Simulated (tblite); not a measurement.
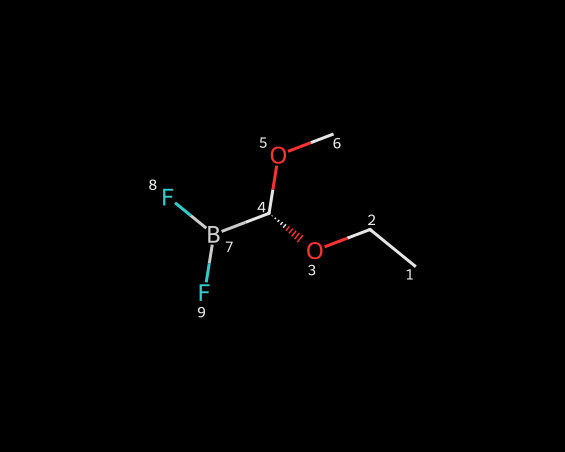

Skeletal drawing with numbered atoms; wedges and dashes mark any stereocentres. The configuration is that of a computed structure (GFN2-xTB).

**Give the R/S and E/Z labels.**

C4: R.

Time and hardware: the GFN2-xTB harmonic vibrations run behind this (18 atoms in its input) took 0.58 s on one thread of Arm Neoverse V1, with a peak memory of 0.18 GiB. The host was shared with other jobs, which can slow a run.
